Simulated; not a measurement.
# Dielectric response of BeTe (110) films, part 4 of 5

How well do thin zincblende BeTe (110) films screen a perpendicular field?

Plane-wave DFT, PBE, built-in PAW (the session's first sound run).

So far. Step 14 (Response with the atoms held, 16 atoms, units 8): The induced dipole is that of a conductor 14.72 Å thick. Step 15 (Relaxing the film, 24 atoms, units 12): The gap is 1.62 eV, with the valence edge 5.16 eV and the conduction edge 3.54 eV under the upper vacuum level.

## (17) The relaxed film, single point, 24 atoms, units 12

The next thickness, treated alike, so that differences show the interior and the faces cancel.

The input, input.yaml:

```yaml
crystal:
  lattice:
    - [3.98101118, 0.0, 0.0]
    - [0.0, 5.63, 0.0]
    - [0.0, 0.0, 39.8955614794]
  atoms:
    - { symbol: Be, position: [0.5, 0.5631484701, 0.2353632099] }
    - { symbol: Te, position: [0.0, 0.7618042042, 0.219038779] }
    - { symbol: Be, position: [0.0, -0.0110468175, 0.2717993864] }
    - { symbol: Te, position: [0.5, 0.241042728, 0.2738311752] }
    - { symbol: Be, position: [0.5, 0.4924545043, 0.3242786074] }
    - { symbol: Te, position: [0.0, 0.7447013787, 0.3233855503] }
    - { symbol: Be, position: [0.0, -0.0078444279, 0.3739537278] }
    - { symbol: Te, position: [0.5, 0.2434040267, 0.3743512144] }
    - { symbol: Be, position: [0.5, 0.4926431583, 0.4246078996] }
    - { symbol: Te, position: [0.0, 0.743622917, 0.4244077007] }
    - { symbol: Be, position: [0.0, -0.0074857436, 0.4747671186] }
    - { symbol: Te, position: [0.5, 0.2435550611, 0.4748946911] }
    - { symbol: Be, position: [0.5, 0.4925142816, 0.5252328816] }
    - { symbol: Te, position: [0.0, 0.7435550842, 0.5251053058] }
    - { symbol: Be, position: [0.0, -0.0073567708, 0.5753921008] }
    - { symbol: Te, position: [0.5, 0.2436229826, 0.5755922969] }
    - { symbol: Be, position: [0.5, 0.4921556738, 0.6260462732] }
    - { symbol: Te, position: [0.0, 0.7434041218, 0.6256487844] }
    - { symbol: Be, position: [0.0, -0.0075453808, 0.6757213936] }
    - { symbol: Te, position: [0.5, 0.2447014895, 0.6766144496] }
    - { symbol: Be, position: [0.5, 0.4889533023, 0.7282006152] }
    - { symbol: Te, position: [0.0, 0.7410428445, 0.7261688252] }
    - { symbol: Be, position: [0.0, 0.0631485894, 0.7646367912] }
    - { symbol: Te, position: [0.5, 0.2618043225, 0.7809612221] }
kpoints:
  mp_grid: { grid: [8, 6, 1] }
hamiltonian:
  xc: pbe
scf:
  occupations: { method: fixed }
  convergence: { dr2_threshold: 1.0e-09 }
efield:
  axis: 3
  dipole_correction: true
  ramp_position: 0.97
  ramp_width: 0.06
output:
  eigenvalues: true
  dos: { projected: true, e_range: [-7, 7] }
  write_potential: true
  write_density: true
  volumetric_format: npy
checkpoint:
  write: end12.run
  compress: false
  write_wavefunctions: false
```

Launch:

```console
dft run input.yaml --threads 4 --pin off --max-ram 8192MiB --backend cpu --events-out ev --progress --plain --runs-dir out
```

Numbers of over 12 decimals in the logs are rounded to 6 here.

The program printed:

```text
[...]
Crystal: 24 atoms, lattice volume = 894.183 Å³
Basis set: ecut = 420 eV, 17547 PW (Γ)
Bands: 132, of which v1, the nominal top of the filled ones, is band 108 counted from 1 (107 counted from 0)
Symmetry: 2 space group operations
k-points: 20 of 48 (time reversal used)
[...]
k-point 0: bands = [... 104 lower, 2.1546, 2.2365, 2.2923, 2.3658, 4.4430, 4.6736, 4.9459, 5.1467, ... 20 higher]
  k-point 1: bands = [... 104 lower, 2.0131, 2.0241, 2.0549, 2.0635, 4.5168, 4.7514, 5.0361, 5.3293, ... 20 higher]
  k-point 2: bands = [... 104 lower, 1.5229, 1.5300, 1.6987, 1.6996, 4.7159, 4.9085, 5.1743, 5.3955, ... 20 higher]
  k-point 19: bands = [... 104 lower, 1.1725, 1.1726, 1.4035, 1.4035, 4.8894, 4.8894, 5.6907, 5.6907, ... 20 higher]
[key lines of the parts left out:]
SCF converged after 10 iterations
Free energy (F): -84880.188292 eV
Fermi energy:    2.365784 eV
Dipole field:    D = -0.000009 V/Å  (p = -0.000046 e·Å, saw-weighted, corrected)
Work function:   Φ+ = 5.1613 eV   Φ− = 5.1609 eV
```

The job ended after 1.7 min (4 threads of Arm Neoverse V2, shared host; peak memory 3.8 GiB).

Running mean over 1.991 Å of the planar mean; the ramp of the sawtooth is left out. Table of electron's electrostatic potential energy less the highest filled level by z:

| z (Å) | electron's electrostatic potential energy less the highest filled level (eV) |
| --- | --- |
| 5.0 | 5.16 |
| 7.5 | 3.40 |
| 10.0 | -1.63 |
| 12.5 | -0.995 |
| 15.0 | -1.00 |
| 17.5 | -0.995 |
| 20.0 | -0.995 |
| 22.5 | -0.993 |
| 25.0 | -0.996 |
| 27.5 | -0.978 |
| 30.0 | -1.58 |
| 32.5 | 3.60 |
| 35.0 | 5.16 |

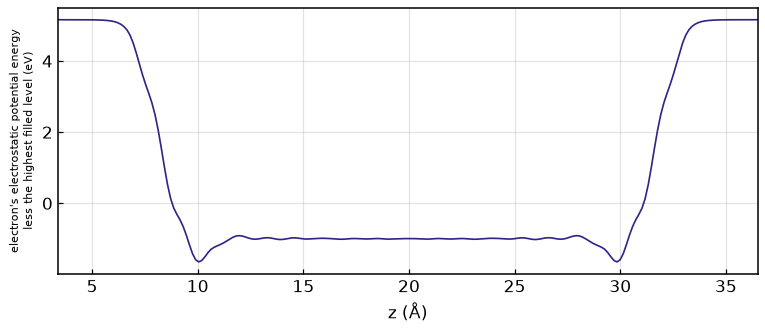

Electron's electrostatic potential energy less the highest filled level, plotted against z.

The gap is 1.62 eV, with the valence edge 5.16 eV and the conduction edge 3.54 eV under the upper vacuum level.

## (18) Single point, 24 atoms, units 12, field 0.1 V/Å

Edit input.yaml of step 17 so:

```diff
@@ -36,3 +36,3 @@
   occupations: { method: fixed }
-  convergence: { dr2_threshold: 1.0e-09 }
+  convergence: { dr2_threshold: 1.0e-10 }
 efield:
@@ -42,5 +42,4 @@
   ramp_width: 0.06
+  amplitude: 0.1
 output:
-  eigenvalues: true
-  dos: { projected: true, e_range: [-7, 7] }
   write_potential: true
@@ -48,5 +47 @@
   volumetric_format: npy
-checkpoint:
-  write: end12.run
-  compress: false
-  write_wavefunctions: false
```

The program printed:

```text
[...]
Crystal: 24 atoms, lattice volume = 894.183 Å³
Basis set: ecut = 420 eV, 17547 PW (Γ)
Bands: 132, of which v1, the nominal top of the filled ones, is band 108 counted from 1 (107 counted from 0)
Symmetry: 2 space group operations
k-points: 20 of 48 (time reversal used)
[...]
k-point 0: bands = [... 104 lower, 2.1455, 2.2529, 2.2829, 2.4068, 4.4166, 4.6821, 4.9475, 5.1202, ... 20 higher]
  k-point 1: bands = [... 104 lower, 2.0109, 2.0161, 2.0908, 2.1175, 4.4900, 4.7599, 5.0387, 5.2830, ... 20 higher]
  k-point 2: bands = [... 104 lower, 1.5266, 1.5833, 1.6407, 1.7980, 4.6783, 4.9215, 5.1783, 5.3849, ... 20 higher]
  k-point 19: bands = [... 104 lower, 1.1438, 1.2414, 1.2904, 1.5253, 4.7540, 5.0217, 5.6625, 5.7043, ... 20 higher]
[key lines of the parts left out:]
SCF converged after 14 iterations
Free energy (F): -84880.201715 eV
Fermi energy:    2.406843 eV
Dipole field:    D = 0.054330 V/Å  (p = 0.268475 e·Å, saw-weighted, corrected)
```

It took 1.9 min on 4 threads; peak memory 3.8 GiB; 7.4 min of CPU time.

The dipole is 0.268 e·Å, and the gap on the mesh 1.454 eV.

## (19) Atoms held, 24 atoms, units 12, field -0.1 V/Å

Edit input.yaml of step 18 so:

```diff
@@ -42,3 +42,3 @@
   ramp_width: 0.06
-  amplitude: 0.1
+  amplitude: -0.1
 output:
```

The program printed:

```text
[...]
Crystal: 24 atoms, lattice volume = 894.183 Å³
Basis set: ecut = 420 eV, 17547 PW (Γ)
Bands: 132, of which v1, the nominal top of the filled ones, is band 108 counted from 1 (107 counted from 0)
Symmetry: 2 space group operations
k-points: 20 of 48 (time reversal used)
[...]
k-point 0: bands = [... 104 lower, 2.1455, 2.2529, 2.2829, 2.4068, 4.4166, 4.6821, 4.9475, 5.1202, ... 20 higher]
  k-point 1: bands = [... 104 lower, 2.0109, 2.0161, 2.0908, 2.1175, 4.4900, 4.7599, 5.0387, 5.2830, ... 20 higher]
  k-point 2: bands = [... 104 lower, 1.5266, 1.5833, 1.6407, 1.7980, 4.6783, 4.9215, 5.1783, 5.3849, ... 20 higher]
  k-point 19: bands = [... 104 lower, 1.1438, 1.2414, 1.2904, 1.5253, 4.7540, 5.0217, 5.6626, 5.7042, ... 20 higher]
[key lines of the parts left out:]
SCF converged after 13 iterations
Free energy (F): -84880.201716 eV
Fermi energy:    2.406842 eV
Dipole field:    D = -0.054330 V/Å  (p = -0.268478 e·Å, saw-weighted, corrected)
```

It took 1.9 min on 4 threads; peak memory 3.8 GiB.

The dipole is -0.268 e·Å, and the gap on the mesh 1.454 eV.

## (20) Response with the atoms held, 24 atoms, units 12

This step: plane-wave DFT, PBE, built-in PAW; response to a field along the normal, atoms held.

Local field over the applied field, running mean. From the potentials at -0.1 and 0.1 V/Å; running mean over 1.991 Å, taken twice. The local field over applied field by z:

| z (Å) | local field over applied field |
| --- | --- |
| 4 | 0.998 |
| 6 | 0.920 |
| 8 | 0.415 |
| 10 | 0.125 |
| 12 | 0.134 |
| 14 | 0.132 |
| 16 | 0.134 |
| 18 | 0.134 |
| 20 | 0.134 |
| 22 | 0.134 |
| 24 | 0.134 |
| 26 | 0.132 |
| 28 | 0.135 |
| 30 | 0.126 |
| 32 | 0.446 |
| 34 | 0.932 |

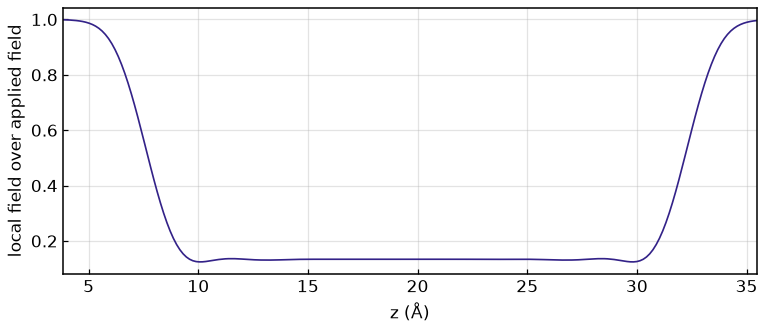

Local field over applied field against z.

The induced dipole is that of a conductor 21.68 Å thick.

## (21) Field on, atoms free, 24 atoms, units 12, field 0.05 V/Å

This step: plane-wave DFT, PBE, built-in PAW.

The same pair of relaxations in the field for this thickness.

Edit input.yaml of step 19 so:

```diff
@@ -42,3 +42,6 @@
   ramp_width: 0.06
-  amplitude: -0.1
+  amplitude: 0.05
+relax:
+  f_tol: 0.0006
+  max_steps: 70
 output:
```

The program printed:

```text
[...]
Crystal: 24 atoms, lattice volume = 894.183 Å³
Basis set: ecut = 420 eV, 17547 PW (Γ), exchange–correlation on 54×80×540 points (8 copies of the dense FFT grid, shifted against one another)
Bands: 132, of which v1, the nominal top of the filled ones, is band 108 counted from 1 (107 counted from 0)
Symmetry: 2 space group operations
k-points: 20 of 48 (time reversal used)
[...]
- { symbol: Be, position: [0.5, 0.492371, 0.626058] }
    - { symbol: Te, position: [0.0, 0.743627, 0.625639] }
    - { symbol: Be, position: [0.0, -0.00723676, 0.675737] }
    - { symbol: Te, position: [0.5, 0.245011, 0.676599] }
    - { symbol: Be, position: [0.5, 0.489283, 0.728221] }
    - { symbol: Te, position: [0.0, 0.741418, 0.726160] }
    - { symbol: Be, position: [0.0, 0.063616, 0.764647] }
    - { symbol: Te, position: [0.5, 0.262286, 0.780948] }
[key lines of the parts left out:]
SCF converged after 6 iterations
Free energy (F): -84880.191049 eV
Fermi energy:    2.374855 eV
Dipole field:    D = 0.027749 V/Å  (p = 0.137122 e·Å, saw-weighted, corrected)
```

The job ended after 3.8 min (4 threads; peak memory 3 GiB; 15 min of CPU time).

No atom moved by 0.005 Å in the relaxation.

The relaxation took 4 steps and lowered the energy by 7.3e-5 eV; the largest force on the free atoms ends at 3.6e-4 eV/Å.

The dipole is 0.137 e·Å, and the gap on the mesh 1.558 eV.

## (22) Field on, atoms free, 24 atoms, units 12, field -0.05 V/Å

The opposite sign, again from the field-free geometry; the difference of the two cancels what relaxes without a field.

Edit input.yaml of step 21 so:

```diff
@@ -42,3 +42,3 @@
   ramp_width: 0.06
-  amplitude: 0.05
+  amplitude: -0.05
 relax:
```

The program printed:

```text
[...]
Crystal: 24 atoms, lattice volume = 894.183 Å³
Basis set: ecut = 420 eV, 17547 PW (Γ), exchange–correlation on 54×80×540 points (8 copies of the dense FFT grid, shifted against one another)
Bands: 132, of which v1, the nominal top of the filled ones, is band 108 counted from 1 (107 counted from 0)
Symmetry: 2 space group operations
k-points: 20 of 48 (time reversal used)
[...]
- { symbol: Be, position: [0.5, 0.491988, 0.626034] }
    - { symbol: Te, position: [0.0, 0.743240, 0.625662] }
    - { symbol: Be, position: [0.0, -0.00779153, 0.675709] }
    - { symbol: Te, position: [0.5, 0.244446, 0.676631] }
    - { symbol: Be, position: [0.5, 0.488628, 0.728184] }
    - { symbol: Te, position: [0.0, 0.740694, 0.726181] }
    - { symbol: Be, position: [0.0, 0.062717, 0.764629] }
    - { symbol: Te, position: [0.5, 0.261340, 0.780981] }
[key lines of the parts left out:]
SCF converged after 7 iterations
Free energy (F): -84880.191049 eV
Fermi energy:    2.374822 eV
Dipole field:    D = -0.027752 V/Å  (p = -0.137137 e·Å, saw-weighted, corrected)
```

Wall time 3.9 min (4 threads); peak memory 3 GiB; 15 min of CPU time.

No atom moved by 0.005 Å in the relaxation.

The relaxation took 4 steps and lowered the energy by 7.3e-5 eV; the largest force on the free atoms ends at 4.6e-4 eV/Å.

The dipole is -0.137 e·Å, and the gap on the mesh 1.558 eV.

## (23) Response with the atoms relaxed, 24 atoms, units 12

This step: plane-wave DFT, PBE, built-in PAW; response to a field along the normal, atoms relaxed.

Numbers from this step:

```yaml
equivalent_conductor_thickness_p_eps_0ae: 22.14 Å
inner_field_over_outer_field: 0.1146
local_eps_in_the_middle: 8.726
```

Local field over the applied field, running mean. From the potentials at -0.05 and 0.05 V/Å; running mean over 1.991 Å, taken twice. Local field over applied field against z:

| z (Å) | local field over applied field |
| --- | --- |
| 5.0 | 0.986 |
| 7.5 | 0.568 |
| 10.0 | 0.0863 |
| 12.5 | 0.120 |
| 15.0 | 0.114 |
| 17.5 | 0.115 |
| 20.0 | 0.115 |
| 22.5 | 0.116 |
| 25.0 | 0.114 |
| 27.5 | 0.122 |
| 30.0 | 0.0893 |
| 32.5 | 0.598 |
| 35.0 | 0.989 |

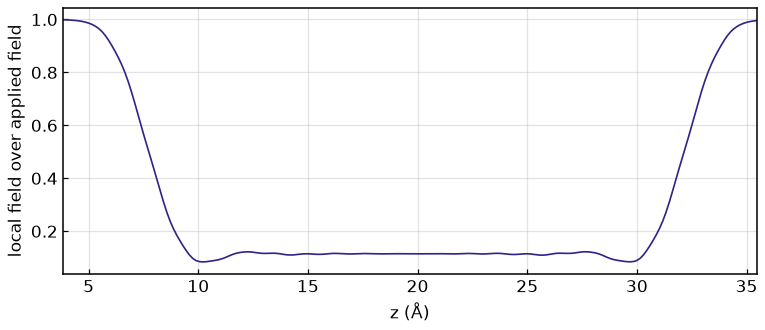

Local field over applied field against z.

The induced dipole is that of a conductor 22.14 Å thick.

## (24) Electronic ε from the series

This step: plane-wave DFT, PBE, built-in PAW; permittivity from the thickness series, atoms held.

Each added layer adds t(1 − 1/ε) to the dipole term, so the slope against thickness gives ε without a choice of where the film ends.

Numbers from this step:

```
slope                : 0.8662
intercept of the fit : 2.257 Å
ε of the interior    : 7.473
```

Table of equivalent conductor thickness by distance between the outer atoms:

| distance between the outer atoms (Å) | equivalent conductor thickness (Å) |
| --- | --- |
| 8.35 | 9.49 |
| 14.39 | 14.7 |
| 22.42 | 21.7 |

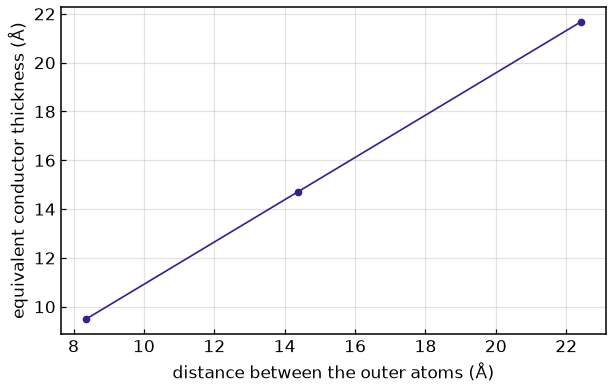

Equivalent conductor thickness, plotted against distance between the outer atoms.

By hand, from the thinnest and the thickest film: slope = (21.675 − 9.491) / (22.418 − 8.352) = 0.866, so ε = 1/(1 − 0.866) = 7.47.

## (25) Static ε from the series

This step: plane-wave DFT, PBE, built-in PAW; permittivity from the thickness series, atoms relaxed.

The same fit for the relaxed films. The nearer its slope lies to 1, the more ε hangs on small errors.

This step gave:

```
slope                : 0.8853
intercept of the fit : 2.296 Å
ε of the interior    : 8.716
```

The equivalent conductor thickness by distance between the outer atoms:

| distance between the outer atoms (Å) | equivalent conductor thickness (Å) |
| --- | --- |
| 8.35 | 9.69 |
| 22.42 | 22.1 |

By hand, from the thinnest and the thickest film: slope = (22.142 − 9.690) / (22.418 − 8.353) = 0.885, so ε = 1/(1 − 0.885) = 8.72. One nm of such a film has the capacitance of 3.9/8.72 = 0.45 nm of SiO₂ (its equivalent oxide thickness).

## (26) The bulk crystal

This step: plane-wave DFT, PBE, built-in PAW.

System of this step: zincblende BeTe. Symmetry: F-43m, No. 216, cubic system. The conventional cell has a = 5.630 Å, b = 5.630 Å, c = 5.630 Å, α = 90.00°, β = 90.00°, γ = 90.00°. Nearest to Be lie 4 Te at 2.44 Å. Nearest to Te lie 4 Be at 2.44 Å. Farther neighbours and most contacts between anions are not listed.

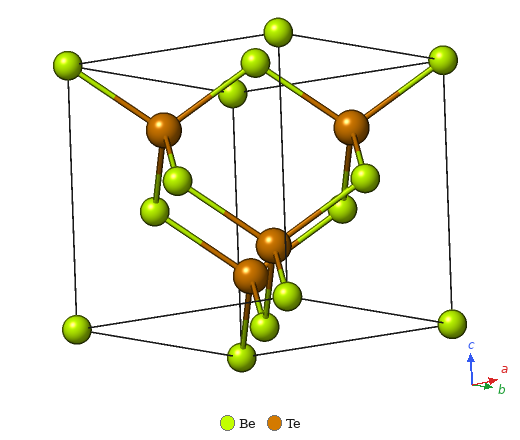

The cell of this step (beryllium green, tellurium orange). Bonds to atoms that aren't drawn are left out. Some periodic images of atoms are drawn too.

Band edges are better read in the bulk than in a thin slab, where confinement and surface states shift them. The bulk run gives them against its mean potential.

The input, input.yaml:

```yaml
crystal:
  lattice:
    - [0.0, 2.815, 2.815]
    - [2.815, 0.0, 2.815]
    - [2.815, 2.815, 0.0]
  atoms:
    - { symbol: Be, position: [0.0, 0.0, 0.0] }
    - { symbol: Te, position: [0.25, 0.25, 0.25] }
kpoints:
  mp_grid: { grid: [10, 10, 10] }
  band_path: { path: [VBM, CBM], npoints: 1 }
hamiltonian:
  xc: pbe
scf:
  occupations: { method: fixed }
  convergence: { dr2_threshold: 1.0e-09 }
output:
  eigenvalues: true
checkpoint:
  write: bulk.run
  compress: false
  write_wavefunctions: false
```

The program printed:

```text
[...]
Crystal: 2 atoms, lattice volume = 44.613 Å³
Basis set: ecut = 420 eV, 893 PW (Γ)
Bands: 13, of which v1, the nominal top of the filled ones, is band 9 counted from 1 (8 counted from 0)
Symmetry: 24 space group operations
[...]
k-points: 47 of 1000 (time reversal used)
[...]
SCF iter   1: F=—  HF=-7073.442902 eV  |F-HF|=—  |Δ(HF+E_count)|=         —  Δρ=5.00e-4  dr2=1.29e-4  ethr=1.77e-3  ⟨swp⟩=5.3  Hψ=3313  notcnv=0  defer=70
[...]
SCF iter   8: F=-7073.442770 eV  HF=-7073.442770 eV  |F-HF|=1.09e-11  |Δ(HF+E_count)|=   1.21e-8  Δρ=1.29e-7  dr2=6.31e-12  ethr=5.56e-12  ⟨swp⟩=3.1  Hψ=2716  notcnv=0
SCF 1 converged in 8 iterations: F = -7073.442770 eV  dr2 = 6.31e-12
[...]
SCF converged after 8 iterations
Free energy (F): -7073.442770 eV
[...]
Internal energy: -7073.442770 eV  (E = F + TS)
E sigma→0 (E₀):  -7073.442770 eV
Fermi energy:    7.424163 eV
[...]
--- Band table (eV; the first three rows and the last of 47) ---
  k-point 0: bands = [... 5 lower, -4.8803, 7.4242, 7.4242, 7.4242, 11.0522, 11.0522, 11.0522, 11.2567]
  k-point 1: bands = [... 5 lower, -4.7852, 6.4997, 7.2661, 7.2661, 11.0169, 11.2853, 11.2853, 12.1542]
  k-point 2: bands = [... 5 lower, -4.5136, 4.8903, 6.9261, 6.9261, 10.8454, 11.7486, 11.7486, 13.7491]
  k-point 46: bands = [... 5 lower, -3.0151, 2.7562, 3.8621, 4.2663, 11.7930, 12.2938, 14.0155, 14.4049]
```

It took 1.7 s on 4 threads; peak memory 0.32 GiB; 5.3 s of CPU time.

This step gave:

```
gap on the k-mesh                  : 1.986 eV
gap along the path                 : 1.986 eV
smallest direct gap along the path : 3.628 eV
gap, the smaller of path and mesh  : 1.986 eV
```

The gap is 1.99 eV.

## (27) Band edges against the vacuum, levels PBE

This step: plane-wave DFT, PBE, built-in PAW; band edges against the vacuum, bulk levels by PBE.

System of this step: BeTe (110), 12 units. The cell holds 24 atoms: 12 Be and 12 Te. Cell: a = 3.981 Å, b = 5.630 Å, c = 39.896 Å, α = 90.0°, β = 90.0°, γ = 90.0°. It derives from BeTe (zincblende BeTe). Vacuum lies along c.

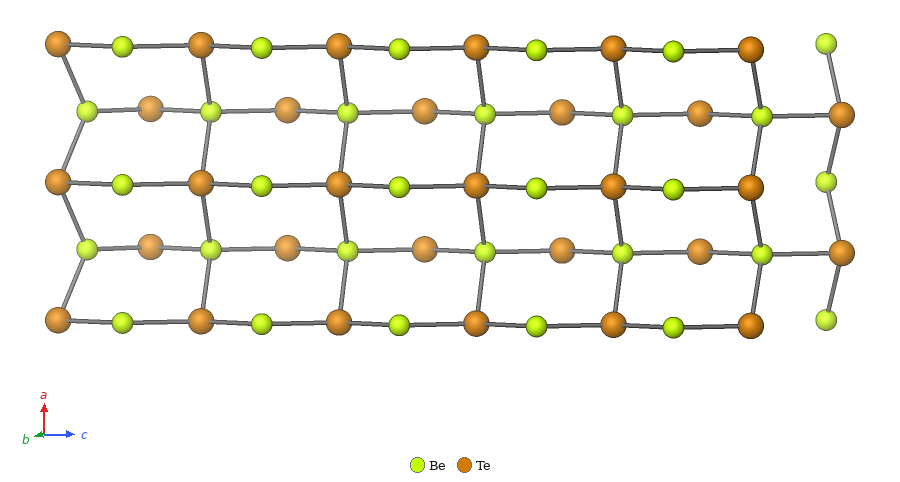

The cell of this step (beryllium green, tellurium orange). 2×1×1 cells are drawn. Some periodic images of atoms are drawn too.

The averaged potential in the middle of the thickest slab ties the bulk's levels to the vacuum level.

The input, align.yaml:

```yaml
surface:
  bulk: { run: bulk.run }
  slab: { run: end12.run, axis: 3 }
  face: plus
  period: 1.99051
```

Launch:

```console
dft align-bands align.yaml -- --threads 4 --pin off
```

The program printed:

```text
plus face
ionisation energy 5.103 eV
electron affinity 3.118 eV
  bulk: levels by pbe on the potential of pbe; from 18.95 to 20.94 Å its average varies by 0.0144 eV and climbs by +0.0000; the bulk's density to 0.89 % (its layers are strained against the bulk's: take a thicker slab or side, or run the bulk at their strain)
  vacuum: slopes by 0.0000 eV/Å; line-up 6.1620 eV
  the slab's own level stands -0.058 eV from the bulk's
  of the slab's run: its band edges are its mesh's, and a band can turn off it. A run with kpoints.band_path: { path: [VBM, CBM], npoints: 1 } finds the zone's
```

Wall time 0.06 s (4 threads).

Numbers from this step:

```yaml
ionisation_energy: 5.103 eV
electron_affinity: 3.118 eV
slab_level_shift: -0.05786 eV
```

Check by hand: ionisation energy less affinity, 5.10 − (3.12) = 1.99 eV, is the bulk gap at this level.

The program warns that the averaged potential varies by 0.01 eV in the slab's middle, which these edges carry as an error.

[end of part 4 of 5]

[Logs are printed without paths, hosts, clocks, repeated set-up lines and the standing remarks that a program may print on its own settings, such as how far it seeks lower states.]

[Hosts, paths, dates, database ids (printed as entryN), source tags and the programs' standing remarks are cut or masked in the printed files.]

[Maps of the electrostatic potential energy from the program leave out the sawtooth potential of an applied field or a dipole correction, so their vacuum need not be flat; planar profiles and work functions include it.]
